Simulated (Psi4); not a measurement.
Property calculation, with input and output: OF2

OF2 (oxygen difluoride), computed with PBE/def2-SVP, RKS (Psi4 1.11).

The geometry comes from this level: GFN2-xTB.

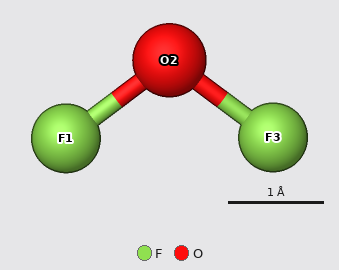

Figure 1. The input geometry (ball-and-stick view, seen on its broad side; atoms are numbered from 1 in the order of the input). Bond lengths as drawn: F–O 1.37 Å.

**Results in brief**

| quantity | value |
| --- | --- |
| outcome | converged |
| total energy | −274.193085 hartree |
| basis functions | 42 |
| HOMO | −6.90 eV |
| LUMO | −2.91 eV |
| dipole moment | 0.11 D |
| hardware | 1 thread of Intel Xeon (Sapphire Rapids), 16 GiB of memory available, shared host |
| wall time | 6.3 s |
| peak memory | 0.4 GiB |

**Input file (f2o.py)**
```python
import psi4

psi4.set_memory(1600000000)
psi4.set_num_threads(1)
psi4.set_output_file('psi4.out', False)

molecule = psi4.geometry("""
0 1
F      1.80693722    -0.62461118     0.92766655
O      0.00137950     1.02971177     0.11351585
F     -1.80831672    -0.40510059    -1.04118240
units au
symmetry c1
""")

psi4.set_options({
    'basis': 'def2-SVP',
    'puream': True,
    'scf_type': 'pk',
    'dft_radial_points': 99,
    'dft_spherical_points': 590,
})

e_tot, wfn = psi4.energy("PBE", molecule=molecule, return_wfn=True)
psi4.oeprop(wfn, "DIPOLE", "QUADRUPOLE", "MULLIKEN_CHARGES", "LOWDIN_CHARGES", title="PBE")
print('E =', round(e_tot, 9))
```

Launch command:
```bash
python f2o.py
```

**Log**
```
Psi4 1.11 release

   => Loading Basis Set <=

    Name: DEF2-SVP
    Role: ORBITAL
    Keyword: BASIS

         ---------------------------------------------------------
                                   SCF
                              RKS Reference
                        1 Threads,   1525 MiB Core
         ---------------------------------------------------------

  ==> Geometry <==

    Molecular point group: c1
    Full point group: Cs

    Geometry (in Bohr), charge = 0, multiplicity = 1:

       Center              X                  Y                   Z               Mass
    ------------   -----------------  -----------------  -----------------  -----------------
         F            2.033386479402    -0.569932340012    -0.000000000000    18.998403162730
         O            0.059124091669     1.091979959070    -0.000000000000    15.994914619570
         F           -2.083163546985    -0.349414726265     0.000000000000    18.998403162730

  Running in c1 symmetry.

  Rotational constants: A =      2.21479  B =      0.37290  C =      0.31917 [cm^-1]
  Rotational constants: A =  66397.61322  B =  11179.34976  C =   9568.33205 [MHz]
  Nuclear repulsion =   75.433387308923216

  Charge       = 0
  Multiplicity = 1
  Electrons    = 26
  Nalpha       = 13
  Nbeta        = 13

  ==> Algorithm <==

  SCF Algorithm Type is PK.
  DIIS enabled.
  MOM disabled.
  Fractional occupation disabled.
  Guess Type is SAD.
  Energy threshold   = 1.00e-06
  Density threshold  = 1.00e-06
  Integral threshold = 1.00e-12

  ==> Primary Basis <==

  Basis Set: DEF2-SVP
    Blend: DEF2-SVP
    Number of shells: 18
    Number of basis functions: 42
    Number of Cartesian functions: 45
    Spherical Harmonics?: true
    Max angular momentum: 2

  ==> DFT Potential <==

   => LibXC <=

    Version 7.1.2

   => Composite Functional: PBE <=

    PBE GGA Exchange-Correlation Functional

    Deriv               =              1
    GGA                 =           TRUE
    Meta                =          FALSE

    Exchange Hybrid     =          FALSE
    MP2 Hybrid          =          FALSE

   => Exchange Functionals <=

    1.0000     XC_GGA_X_PBE

   => Correlation Functionals <=

    1.0000     XC_GGA_C_PBE

   => LibXC Density Thresholds  <==

    XC_GGA_C_PBE:  1.00E-12
    XC_GGA_X_PBE:  1.00E-15

   => Molecular Quadrature <=

    Radial Scheme          =       TREUTLER
    Pruning Scheme         =           NONE
    Nuclear Scheme         =       TREUTLER

    Blocking Scheme        =         OCTREE
    BS radius alpha        =              1
    Pruning alpha          =              1
    Radial Points          =             99
    Spherical Points       =            590
    Total Points           =         164216
    Total Blocks           =           1270
    Max Points             =            256
    Max Functions          =             41
    Weights Tolerance      =       1.00E-15

  ==> Integral Setup <==

  Using in-core PK algorithm.
   Calculation information:
      Number of atoms:                   3
      Number of AO shells:              18
      Number of primitives:             36
      Number of atomic orbitals:        45
      Number of basis functions:        42

      Integral cutoff                 1.00e-12
      Number of threads:                 1

  Performing in-core PK
  Using 816312 doubles for integral storage.
  We computed 14199 shell quartets total.
  Whereas there are 14706 unique shell quartets.

  ==> DiskJK: Disk-Based J/K Matrices <==

    J tasked:                  Yes
    K tasked:                   No
    wK tasked:                  No
    Memory [MiB]:              960
    Schwarz Cutoff:          1E-12

  Cached 100.0% of DFT collocation blocks in 0.179 [GiB].

  Minimum eigenvalue in the overlap matrix is 2.2286246841E-02.
  Reciprocal condition number of the overlap matrix is 7.2814691875E-03.
    Using symmetric orthogonalization.

  ==> Pre-Iterations <==

  SCF Guess: Superposition of Atomic Densities via on-the-fly atomic UHF (no occupation information).

   -------------------------
    Irrep   Nso     Nmo
   -------------------------
     A         42      42
   -------------------------
    Total      42      42
   -------------------------

  ==> Iterations <==

                        Total Energy        Delta E     RMS |[F,P]|

   @RKS iter SAD:  -273.99106528244533   -2.73991e+02   0.00000e+00
   @RKS iter   1:  -274.16730014932551   -1.76235e-01   6.99507e-03 DIIS/ADIIS
   @RKS iter   2:  -274.14556248432052    2.17377e-02   9.22344e-03 DIIS/ADIIS
   @RKS iter   3:  -274.17619361427171   -3.06311e-02   5.11468e-03 DIIS/ADIIS
   @RKS iter   4:  -274.19298265672427   -1.67890e-02   3.91175e-04 DIIS/ADIIS
   @RKS iter   5:  -274.19308046727753   -9.78106e-05   8.97157e-05 DIIS
   @RKS iter   6:  -274.19308510676206   -4.63948e-06   9.69192e-06 DIIS
   @RKS iter   7:  -274.19308506996879    3.67933e-08   1.23106e-05 DIIS
   @RKS iter   8:  -274.19308516751676   -9.75480e-08   5.89918e-07 DIIS
  Energy and wave function converged.

  ==> Post-Iterations <==

   Electrons on quadrature grid:
      Ntotal   =   26.0000002570 ; deviation = 2.570e-07

    Orbital Energies [Eh]
    ---------------------

    Doubly Occupied:

       1A    -24.330605     2A    -24.330374     3A    -18.944771
       4A     -1.241578     5A     -1.115985     6A     -0.821615
       7A     -0.574458     8A     -0.512591     9A     -0.478297
      10A     -0.383289    11A     -0.375897    12A     -0.373196
      13A     -0.253439

    Virtual:

      14A     -0.106872    15A     -0.068787    16A      0.749150
      17A      0.803562    18A      0.809098    19A      0.835288
      20A      0.984110    21A      1.053432    22A      1.077692
      23A      1.117296    24A      1.153296    25A      1.224156
      26A      1.393836    27A      1.559081    28A      2.188544
      29A      2.232609    30A      2.294867    31A      2.372847
      32A      2.469224    33A      2.923293    34A      2.926216
      35A      2.932983    36A      2.937675    37A      2.967119
      38A      3.192748    39A      3.195205    40A      3.349000
      41A      3.829667    42A      4.003966

    Final Occupation by Irrep:
              A
    DOCC [    13 ]
    NA   [    13 ]
    NB   [    13 ]

  @RKS Final Energy:  -274.19308516751676

   => Energetics <=

    Nuclear Repulsion Energy =             75.4333873089232156
    One-Electron Energy =                -531.0381278765702291
    Two-Electron Energy =                 210.4923229487459082
    DFT Exchange-Correlation Energy =     -29.0806675486156507
    Empirical Dispersion Energy =           0.0000000000000000
    VV10 Nonlocal Energy =                  0.0000000000000000
    Total Energy =                       -274.1930851675167560

Computation Completed

Properties will be evaluated at   0.000000,   0.000000,   0.000000 [a0]

Properties computed using the SCF density matrix

 Multipole Moments:

 ------------------------------------------------------------------------------------
     Multipole            Electronic (a.u.)      Nuclear  (a.u.)        Total (a.u.)
 ------------------------------------------------------------------------------------

 L = 1.  Multiply by 2.5417464519 to convert [e a0] to [Debye]
 Dipole X            :         -0.0217425            0.0249991            0.0032566
 Dipole Y            :         -0.4191489            0.4617161            0.0425672
 Dipole Z            :          0.0000000           -0.0000000            0.0000000
 Magnitude           :                                                    0.0426916

 ------------------------------------------------------------------------------------

	total time  =          4 seconds =       0.07 minutes

Properties will be evaluated at   0.000000,   0.000000,   0.000000 [a0]

Properties computed using the PBE density matrix

 Multipole Moments:

 ------------------------------------------------------------------------------------
     Multipole            Electronic (a.u.)      Nuclear  (a.u.)        Total (a.u.)
 ------------------------------------------------------------------------------------

 L = 1.  Multiply by 2.5417464519 to convert [e a0] to [Debye]
 Dipole X            :         -0.0217425            0.0249991            0.0032566
 Dipole Y            :         -0.4191489            0.4617161            0.0425672
 Dipole Z            :          0.0000000           -0.0000000            0.0000000
 Magnitude           :                                                    0.0426916

 L = 2.  Multiply by 1.3450342976 to convert [e a0^2] to [Debye ang]
 Quadrupole XX       :        -87.0315511           76.2960437          -10.7355074
 Quadrupole XY       :          3.3710193           -3.3625437            0.0084756
 Quadrupole XZ       :          0.0000000           -0.0000000           -0.0000000
 Quadrupole YY       :        -24.1425282           13.5615836          -10.5809446
 Quadrupole YZ       :          0.0000000            0.0000000            0.0000000
 Quadrupole ZZ       :        -10.8482405            0.0000000          -10.8482405
 Traceless XX        :        -46.3574445           46.3435013           -0.0139432
 Traceless YY        :         16.5315784          -16.3909589            0.1406195
 Traceless ZZ        :         29.8258661          -29.9525424           -0.1266763

 ------------------------------------------------------------------------------------
  Mulliken Charges: (a.u.)
   Center  Symbol    Alpha    Beta     Spin     Total
       1     F     4.53869  4.53869  0.00000 -0.07737
       2     O     3.92245  3.92245  0.00000  0.15511
       3     F     4.53887  4.53887  0.00000 -0.07774

   Total alpha = 13.00000, Total beta = 13.00000, Total charge =  0.00000

  Lowdin Charges: (a.u.)
   Center  Symbol    Alpha    Beta     Spin     Total
       1     F     4.52493  4.52493  0.00000 -0.04986
       2     O     3.94991  3.94991  0.00000  0.10017
       3     F     4.52516  4.52516  0.00000 -0.05031

  Total alpha = 13.00000, Total beta = 13.00000, Total charge =  0.00000
```

**Standard output**
```
E = -274.193085168
```

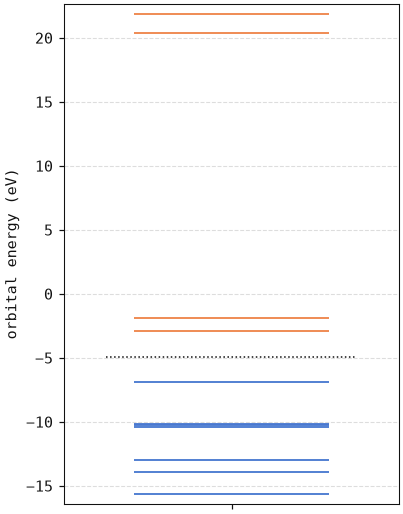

Figure 2. Orbital energies near the frontier; the dotted line parts filled from empty levels, and levels within 0.02 eV of each other stand side by side. Highest filled −6.90 eV, lowest empty −2.91 eV, 3.99 eV apart.
